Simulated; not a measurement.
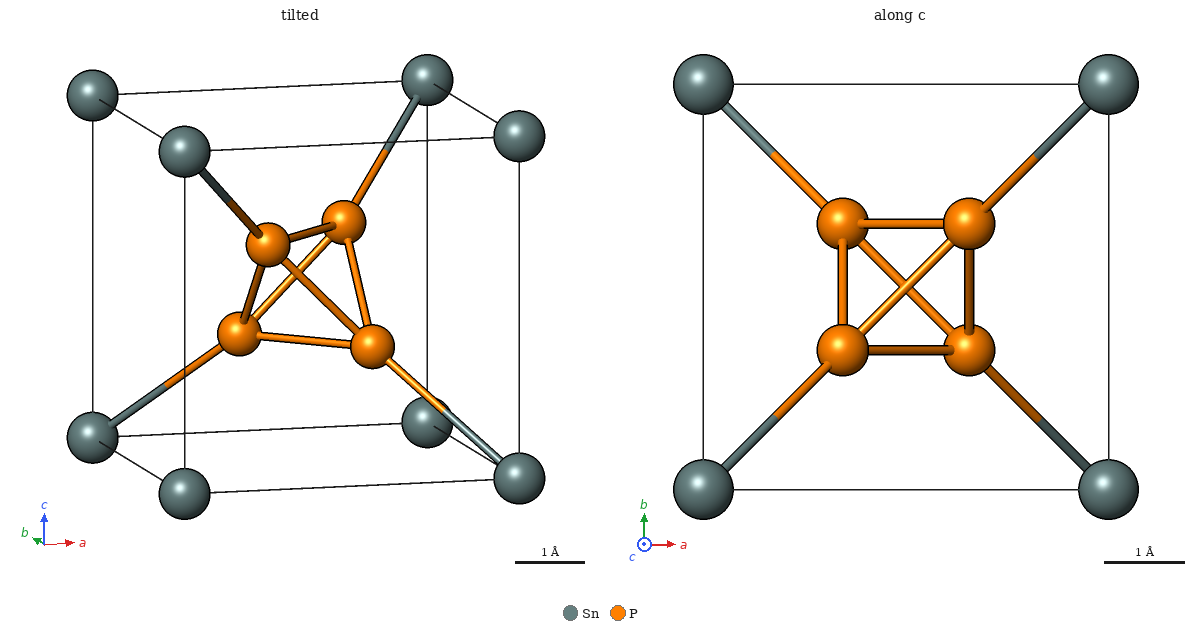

Shown here is a ball-and-stick view of the crystal, taken slightly off an axis and along the c axis. The edges of the conventional unit cell are marked. Cell: a = 5.09 Å, b = 5.09 Å, c = 5.09 Å, α = 90.00°, β = 90.00°, γ = 90.00°.

The structure was taken from a random cell made by a generator, so it need not be a real form of the compound. Earlier steps of the study, as a rule a relaxation of our own, may have changed the cell and positions, so they can lie some per cent off the listed ones. It was run through an electronic-structure code as a DFT input.

Describe the arrangement of the atoms.

Answer. It has the composition SnP₄. The lattice is primitive cubic and the space group P-43m (No. 215). It has 5 atoms to the cell (1 Sn, 4 P). Sn is linked to four P in a tetrahedral arrangement at about 3.0 Å. The neighbours of P are three P and one Sn (about 2.2 Å to P, 3.0 Å to Sn). The bonds build a three-dimensional framework.

Level of theory and settings: DFT PBE, scalar-relativistic, plane waves, PAW, plane-wave cutoff 420 eV, an 8×8×8 mesh of k-points, Gaussian smearing of 0.1 eV, no spin polarisation.

Predict the gap.

Answer. A metal: bands cross the Fermi level.

How charged are the atoms, by the Bader scheme?

Answer. Sn +0.52 e; P -0.13 e.

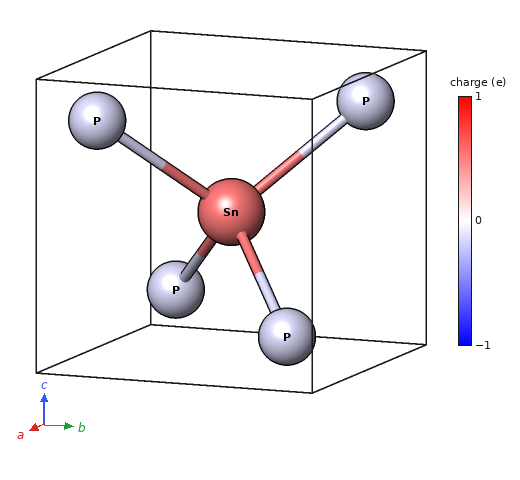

The atoms coloured by those charges. The run's cell of 5 atoms is drawn, so axes and origin can differ from the first picture.

Are forces and stress small enough to call this relaxed?

Answer. Yes. The largest force is 0.01 eV/Å. The pressure is 0.0 GPa, close to zero.

Timing: the PBE single point behind this (5 atoms in its input) took 2.4 min (wall time) on one thread of Intel Xeon at 2.5 GHz (Skylake/Cascade Lake), with a peak memory of 0.49 GiB. Launch command: `dft run input.yaml --threads 1 --pin off --max-ram 2560MiB --backend cpu --events-out ev --progress --plain --runs-dir out`. The host was shared with other jobs. The program was a development build.
